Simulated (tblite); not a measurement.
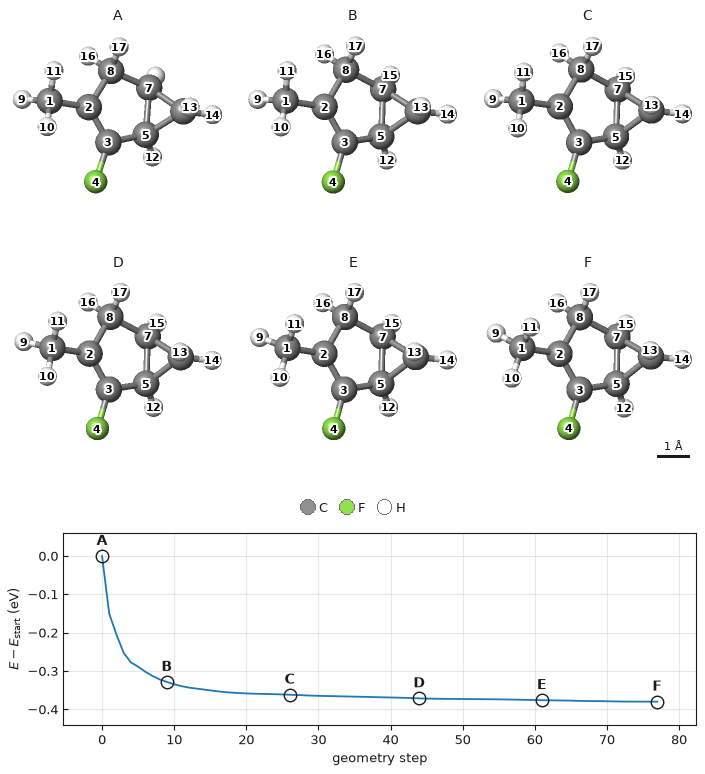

Frames of a relaxation of C7H9F, marked on the history of the run. The picture is a ball-and-stick view, seen at a tilt.

These are results of GFN2-xTB geometry optimisation, gas phase in tblite, not measurements. 

Q: What happens along the run?

A: An H atom moves most after the best rigid fit: 0.50 Å. Largest moves by element: H 0.50 Å, C 0.13 Å, F 0.10 Å. Among the contacts that change: C–H 1.120 → 1.079 Å, C–C 1.484 → 1.509 Å, C–C 1.305 → 1.330 Å, C–F 1.372 → 1.349 Å. Among the angles between lasting bonds that change: C–C–C 121.7° → 114.0°, C–C–H 114.4° → 120.6°, C–C–H 111.8° → 117.9°. Among other motions, torsion angles change about C–C by about 25°. The energy falls by 0.380 eV in 77 geometry steps. From step 0 to 9: an H atom moves most (0.12 Å), energy −0.328 eV. From step 9 to 26: an H atom moves most (0.15 Å), energy −0.033 eV. From step 26 to 44: an H atom moves most (0.17 Å), energy −0.010 eV. From step 44 to 61: an H atom moves most (0.14 Å), energy −0.005 eV. From step 61 to 77: an H atom moves most (0.15 Å), energy −0.004 eV.

Time and hardware: the GFN2-xTB geometry optimisation behind this (17 atoms in its input) took 0.42 s on one thread of Arm Neoverse V1, with a peak memory of 0.23 GiB. The host was shared with other jobs.
